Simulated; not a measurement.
Run report: Si₉₆C₉₅B (charge +1), geometry relaxation (part 1 of 4)

- system: Si₉₆C₉₅B (defect cell, 192 atoms in the cell, total charge +1)
- method: DFT, PBEsol, PAW, plane waves

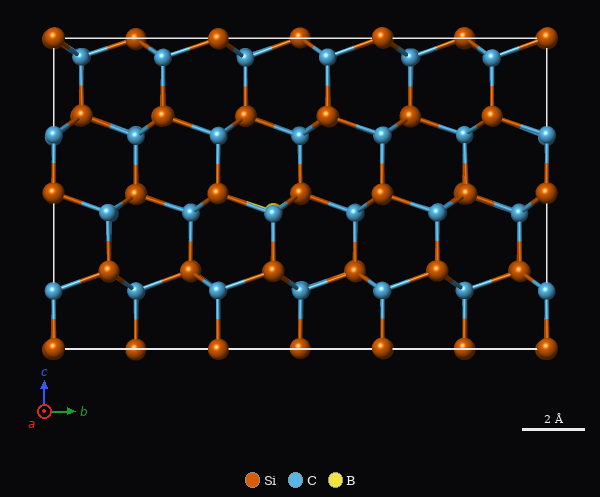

Fig. 1: The input geometry (ball-and-stick view of the cell of the calculation, along the a axis).

## Input
```yaml
crystal:
  lattice:
    - [12.312272, 0.000000, 0.000000]
    - [0.000000, 15.994110, 0.000000]
    - [0.000000, 0.000000, 10.075947]
  atoms:
    - { symbol: Si, position: [0.000627, 0.999695, 0.501818] }
    - { symbol: Si, position: [0.249567, 0.999977, 0.499317] }
    - { symbol: Si, position: [0.127470, 0.168841, 0.498197] }
    - { symbol: Si, position: [0.001161, 0.332266, 0.500024] }
    - { symbol: Si, position: [0.498802, 0.997971, 0.502943] }
    - { symbol: Si, position: [0.374639, 0.168179, 0.501193] }
    - { symbol: Si, position: [0.248109, 0.333475, 0.501799] }
    - { symbol: Si, position: [0.125087, 0.500406, 0.500337] }
    - { symbol: Si, position: [0.000367, 0.665476, 0.499314] }
    - { symbol: Si, position: [0.753177, 0.000934, 0.503000] }
    - { symbol: Si, position: [0.625963, 0.165106, 0.497995] }
    - { symbol: Si, position: [0.499341, 0.332677, 0.501506], spin: 0.4 }
    - { symbol: Si, position: [0.375180, 0.500773, 0.497124], spin: 0.4 }
    - { symbol: Si, position: [0.249557, 0.668032, 0.500520] }
    - { symbol: Si, position: [0.123321, 0.831738, 0.501374] }
    - { symbol: Si, position: [0.874490, 0.166534, 0.496560] }
    - { symbol: Si, position: [0.747518, 0.332197, 0.499556] }
    - { symbol: Si, position: [0.625443, 0.501475, 0.503005], spin: 0.4 }
    - { symbol: Si, position: [0.499838, 0.666205, 0.498650] }
    - { symbol: Si, position: [0.374624, 0.832472, 0.504266] }
    - { symbol: Si, position: [0.873824, 0.500104, 0.500896] }
    - { symbol: Si, position: [0.749339, 0.666307, 0.496396] }
    - { symbol: Si, position: [0.622933, 0.833269, 0.497474] }
    - { symbol: Si, position: [0.874527, 0.837986, 0.499016] }
    - { symbol: Si, position: [0.997662, 0.112152, 0.251536] }
    - { symbol: Si, position: [0.249763, 0.112053, 0.248587] }
    - { symbol: Si, position: [0.126999, 0.278042, 0.251963] }
    - { symbol: Si, position: [0.000998, 0.446051, 0.250412] }
    - { symbol: Si, position: [0.499520, 0.111761, 0.247129] }
    - { symbol: Si, position: [0.375396, 0.277294, 0.247953] }
    - { symbol: Si, position: [0.251441, 0.443264, 0.248975] }
    - { symbol: Si, position: [0.125028, 0.609651, 0.251531] }
    - { symbol: Si, position: [0.999585, 0.779126, 0.252299] }
    - { symbol: Si, position: [0.749760, 0.111806, 0.251694] }
    - { symbol: Si, position: [0.626794, 0.278204, 0.253449] }
    - { symbol: Si, position: [0.498568, 0.445734, 0.249400], spin: 0.4 }
    - { symbol: Si, position: [0.375700, 0.611043, 0.249517] }
    - { symbol: Si, position: [0.250071, 0.777426, 0.250168] }
    - { symbol: Si, position: [0.127002, 0.942361, 0.252128] }
    - { symbol: Si, position: [0.873813, 0.276569, 0.250334] }
    - { symbol: Si, position: [0.751410, 0.446631, 0.251658] }
    - { symbol: Si, position: [0.623944, 0.611759, 0.254468] }
    - { symbol: Si, position: [0.497853, 0.776650, 0.250886] }
    - { symbol: Si, position: [0.374659, 0.944216, 0.250477] }
    - { symbol: Si, position: [0.872185, 0.611917, 0.248164] }
    - { symbol: Si, position: [0.748830, 0.776000, 0.252263] }
    - { symbol: Si, position: [0.626134, 0.944334, 0.251594] }
    - { symbol: Si, position: [0.874950, 0.946196, 0.248971] }
    - { symbol: Si, position: [0.125218, 0.054104, 0.748985] }
    - { symbol: Si, position: [0.995804, 0.221801, 0.749146] }
    - { symbol: Si, position: [0.373657, 0.056857, 0.755000] }
    - { symbol: Si, position: [0.251481, 0.221617, 0.750314] }
    - { symbol: Si, position: [0.127106, 0.390903, 0.751629] }
    - { symbol: Si, position: [0.003299, 0.555305, 0.750055] }
    - { symbol: Si, position: [0.624937, 0.054709, 0.748888] }
    - { symbol: Si, position: [0.499296, 0.224222, 0.750897] }
    - { symbol: Si, position: [0.375508, 0.388627, 0.748190] }
    - { symbol: Si, position: [0.251388, 0.553568, 0.749876] }
    - { symbol: Si, position: [0.126545, 0.722227, 0.746239] }
    - { symbol: Si, position: [0.002040, 0.888869, 0.749251] }
    - { symbol: Si, position: [0.874777, 0.058019, 0.751913] }
    - { symbol: Si, position: [0.748435, 0.218441, 0.748452] }
    - { symbol: Si, position: [0.625699, 0.388725, 0.749550] }
    - { symbol: Si, position: [0.498362, 0.554571, 0.750012] }
    - { symbol: Si, position: [0.376536, 0.722299, 0.751743] }
    - { symbol: Si, position: [0.250652, 0.888300, 0.750242] }
    - { symbol: Si, position: [0.874948, 0.388884, 0.749108] }
    - { symbol: Si, position: [0.749617, 0.558343, 0.746769] }
    - { symbol: Si, position: [0.622657, 0.722823, 0.751339] }
    - { symbol: Si, position: [0.499677, 0.889795, 0.748658] }
    - { symbol: Si, position: [0.873035, 0.723654, 0.747665] }
    - { symbol: Si, position: [0.750345, 0.889471, 0.749797] }
    - { symbol: Si, position: [0.000542, 0.001316, 0.002903] }
    - { symbol: Si, position: [0.250273, 0.997048, 0.997675] }
    - { symbol: Si, position: [0.125817, 0.166341, 0.999643] }
    - { symbol: Si, position: [0.999656, 0.333482, 0.998380] }
    - { symbol: Si, position: [0.499812, 0.999139, 0.999294] }
    - { symbol: Si, position: [0.376101, 0.166097, 0.995968] }
    - { symbol: Si, position: [0.249351, 0.333858, 0.997828] }
    - { symbol: Si, position: [0.125248, 0.499161, 0.001231] }
    - { symbol: Si, position: [0.999986, 0.666053, 0.003363] }
    - { symbol: Si, position: [0.747966, 0.000583, 0.997821] }
    - { symbol: Si, position: [0.622600, 0.166630, 0.000188] }
    - { symbol: Si, position: [0.499289, 0.334096, 0.000210] }
    - { symbol: Si, position: [0.376237, 0.500209, 0.001806] }
    - { symbol: Si, position: [0.248442, 0.667615, 0.000902] }
    - { symbol: Si, position: [0.125751, 0.833725, 0.998959] }
    - { symbol: Si, position: [0.875585, 0.166288, 0.997648] }
    - { symbol: Si, position: [0.751780, 0.334404, 0.997932] }
    - { symbol: Si, position: [0.624881, 0.499402, 0.001565] }
    - { symbol: Si, position: [0.500223, 0.667815, 0.999999] }
    - { symbol: Si, position: [0.374049, 0.832908, 0.997513] }
    - { symbol: Si, position: [0.874556, 0.499350, 0.001940] }
    - { symbol: Si, position: [0.749488, 0.668796, 0.000768] }
    - { symbol: Si, position: [0.625689, 0.834567, 0.999823] }
    - { symbol: Si, position: [0.876765, 0.832454, 0.003056] }
    - { symbol: C, position: [0.998068, 0.999563, 0.185871] }
    - { symbol: C, position: [0.249668, 0.999879, 0.185038] }
    - { symbol: C, position: [0.124579, 0.165913, 0.186761] }
    - { symbol: C, position: [0.999557, 0.332282, 0.188047] }
    - { symbol: C, position: [0.498341, 0.999010, 0.186075] }
    - { symbol: C, position: [0.376069, 0.166410, 0.187294] }
    - { symbol: C, position: [0.251270, 0.333419, 0.187031] }
    - { symbol: C, position: [0.125817, 0.499711, 0.190377] }
    - { symbol: C, position: [0.000283, 0.667116, 0.187746] }
    - { symbol: C, position: [0.749341, 0.998997, 0.187757] }
    - { symbol: C, position: [0.626387, 0.168438, 0.184725] }
    - { symbol: C, position: [0.502903, 0.332290, 0.186370] }
    - { symbol: C, position: [0.379245, 0.503175, 0.190952] }
    - { symbol: C, position: [0.249494, 0.666014, 0.189376] }
    - { symbol: C, position: [0.123542, 0.833793, 0.184906] }
    - { symbol: C, position: [0.876624, 0.166249, 0.186920] }
    - { symbol: C, position: [0.749837, 0.334236, 0.189332] }
    - { symbol: C, position: [0.625688, 0.501527, 0.185831] }
    - { symbol: C, position: [0.500788, 0.666959, 0.186222] }
    - { symbol: C, position: [0.372476, 0.832082, 0.188456] }
    - { symbol: C, position: [0.876852, 0.500892, 0.186152] }
    - { symbol: C, position: [0.752408, 0.664914, 0.187315] }
    - { symbol: C, position: [0.624936, 0.834284, 0.189077] }
    - { symbol: C, position: [0.873401, 0.833349, 0.188947] }
    - { symbol: C, position: [0.001068, 0.000591, 0.689072] }
    - { symbol: C, position: [0.249866, 0.999851, 0.690530] }
    - { symbol: C, position: [0.126023, 0.166644, 0.690231] }
    - { symbol: C, position: [0.999576, 0.333659, 0.686490] }
    - { symbol: C, position: [0.500455, 0.001066, 0.687751] }
    - { symbol: C, position: [0.371647, 0.166769, 0.690593] }
    - { symbol: C, position: [0.249725, 0.334889, 0.684281] }
    - { symbol: C, position: [0.122229, 0.497855, 0.688710] }
    - { symbol: C, position: [0.999332, 0.666901, 0.688445] }
    - { symbol: C, position: [0.747732, 0.999093, 0.681150] }
    - { symbol: C, position: [0.622394, 0.165786, 0.686637] }
    - { symbol: C, position: [0.499490, 0.334067, 0.687796] }
    - { symbol: C, position: [0.373439, 0.499231, 0.688282] }
    - { symbol: C, position: [0.251140, 0.665712, 0.685461] }
    - { symbol: C, position: [0.125809, 0.833497, 0.687795] }
    - { symbol: C, position: [0.875601, 0.166860, 0.684326] }
    - { symbol: C, position: [0.751643, 0.333525, 0.687405] }
    - { symbol: C, position: [0.624715, 0.498791, 0.685806] }
    - { symbol: C, position: [0.497976, 0.664952, 0.686891] }
    - { symbol: C, position: [0.374577, 0.833312, 0.687777] }
    - { symbol: C, position: [0.874000, 0.499915, 0.684671] }
    - { symbol: C, position: [0.752162, 0.667929, 0.689130] }
    - { symbol: C, position: [0.626145, 0.833423, 0.687305] }
    - { symbol: C, position: [0.872541, 0.832685, 0.690205] }
    - { symbol: C, position: [0.001003, 0.109170, 0.439253] }
    - { symbol: C, position: [0.247970, 0.112079, 0.437670] }
    - { symbol: C, position: [0.126444, 0.277278, 0.439174] }
    - { symbol: C, position: [0.000885, 0.445274, 0.435239] }
    - { symbol: C, position: [0.500104, 0.114164, 0.435799] }
    - { symbol: C, position: [0.379314, 0.278713, 0.437241] }
    - { symbol: C, position: [0.256430, 0.445690, 0.435199] }
    - { symbol: C, position: [0.123601, 0.611396, 0.440184] }
    - { symbol: C, position: [0.000054, 0.777687, 0.438282] }
    - { symbol: C, position: [0.751190, 0.111814, 0.438953] }
    - { symbol: C, position: [0.624594, 0.277853, 0.441207] }
    - { symbol: C, position: [0.373722, 0.612861, 0.437448] }
    - { symbol: C, position: [0.249139, 0.776469, 0.438149] }
    - { symbol: C, position: [0.127704, 0.944069, 0.438713] }
    - { symbol: C, position: [0.876209, 0.278546, 0.437650] }
    - { symbol: C, position: [0.750998, 0.444020, 0.435314] }
    - { symbol: C, position: [0.628559, 0.610030, 0.438934] }
    - { symbol: C, position: [0.499105, 0.779651, 0.439589] }
    - { symbol: C, position: [0.376965, 0.943689, 0.440568] }
    - { symbol: C, position: [0.874459, 0.610431, 0.437126] }
    - { symbol: C, position: [0.750249, 0.779012, 0.441665] }
    - { symbol: C, position: [0.627197, 0.944171, 0.434256] }
    - { symbol: C, position: [0.874687, 0.944591, 0.437032] }
    - { symbol: C, position: [0.125858, 0.058197, 0.941607] }
    - { symbol: C, position: [0.000571, 0.221266, 0.938174] }
    - { symbol: C, position: [0.376980, 0.054724, 0.939990] }
    - { symbol: C, position: [0.248908, 0.222189, 0.939031] }
    - { symbol: C, position: [0.125493, 0.388086, 0.941734] }
    - { symbol: C, position: [0.998690, 0.554842, 0.939410] }
    - { symbol: C, position: [0.624819, 0.055503, 0.941624] }
    - { symbol: C, position: [0.498890, 0.220713, 0.936642] }
    - { symbol: C, position: [0.371328, 0.388719, 0.936028] }
    - { symbol: C, position: [0.249513, 0.556336, 0.939343] }
    - { symbol: C, position: [0.125274, 0.721825, 0.936201] }
    - { symbol: C, position: [0.999624, 0.889225, 0.937364] }
    - { symbol: C, position: [0.875189, 0.054823, 0.939766] }
    - { symbol: C, position: [0.745861, 0.222221, 0.939135] }
    - { symbol: C, position: [0.625307, 0.388963, 0.938735] }
    - { symbol: C, position: [0.500413, 0.554882, 0.938483] }
    - { symbol: C, position: [0.374290, 0.721971, 0.940135] }
    - { symbol: C, position: [0.249354, 0.889397, 0.936498] }
    - { symbol: C, position: [0.871925, 0.389036, 0.936434] }
    - { symbol: C, position: [0.750427, 0.555673, 0.939917] }
    - { symbol: C, position: [0.626343, 0.726044, 0.939933] }
    - { symbol: C, position: [0.501117, 0.886844, 0.936073] }
    - { symbol: C, position: [0.876048, 0.723390, 0.937592] }
    - { symbol: C, position: [0.748265, 0.887358, 0.935288] }
    - { symbol: B, position: [0.496619, 0.445506, 0.441417], spin: 0.4 }
  symmetry: { detect: false }
kpoints:
  mp_grid: { grid: [1, 1, 1], shift: [0.25, 0.25, 0.25] }
hamiltonian:
  xc: pbesol
total_charge: 1
magnetization:
  spin_polarized: true
scf:
  occupations: { method: fermi_dirac, width: 0.01 }
relax:
  f_tol: 0.03
  max_steps: 80
  escape_saddle: false
  adjacent_minimum: "off"
output:
  forces: true
  eigenvalues: true
  populations: true
  charged_corrections: { epsilon: 9.7 }
```

Launched with:
```bash
dft run in.yaml --threads 11 --pin off --max-ram 161500MiB --runs-dir r --events-out ev --progress --plain --backend cuda --devices 0, --max-vram 75GiB
```

## The program's output
```
Pseudopotentials: kind: paw
Functional definition: PBEsol
  exchange = pbesol_x
  correlation = pbesol_c
Crystal: 192 atoms, lattice volume = 1984.194 Å³
Basis set: ecut = 420 eV, 38873 PW (Γ), exchange–correlation on 180×216×144 points (8 copies of the dense FFT grid, shifted against one another)
Bands: 576, of which v1, the nominal top of the filled ones, is band 383 counted from 1 (382 counted from 0)
Symmetry: 1 space group operations
k-points: 1
Non-local potential: Si, projectors of the file, l = 0: 2, l = 1: 2, l = 2: 2
Non-local potential: C, projectors of the file, l = 0: 2, l = 1: 2, l = 2: 1
Non-local potential: B, projectors of the file, l = 0: 2, l = 1: 2, l = 2: 1
PAW form: soft (Blöchl's): semilocal exchange-correlation on the pseudo side does not see the compensation charge
PAW frozen core: Si, regenerated for the run's functional, and the local potential with it (the file was generated under x = pbe(κ = 0.804, μ = 0.2195149727645171), c = pbe(β = 0.06672455060314922))
PAW frozen core: C, regenerated for the run's functional, and the local potential with it (the file was generated under x = pbe(κ = 0.804, μ = 0.2195149727645171), c = pbe(β = 0.06672455060314922))
PAW frozen core: B, regenerated for the run's functional, and the local potential with it (the file was generated under x = pbe(κ = 0.804, μ = 0.2195149727645171), c = pbe(β = 0.06672455060314922))
PAW one-centre angular grid: Si, 110 points (default); XC on 64 Gauss nodes
PAW one-centre angular grid: C, 110 points (default); XC on 64 Gauss nodes
PAW one-centre angular grid: B, 110 points (default); XC on 64 Gauss nodes
Initial density: superposition of atomic densities (chi_scale 0.1, normalization cell)
Starting moments: Σ|m| = 2 μB on 5 of 192 sites
Initial wavefunctions: pseudopotential atomic-orbital guess
Functional: x = pbesol(κ = 0.804, μ = 0.12345679012345678), c = pbesol(β = 0.046)
```

Cost: a run of the PBEsol relaxation behind this (192 atoms in its input) took 86 s of wall time on one NVIDIA H100 GPU, with 11 threads of AMD EPYC 7R13. The host was shared, and the program was a development build.
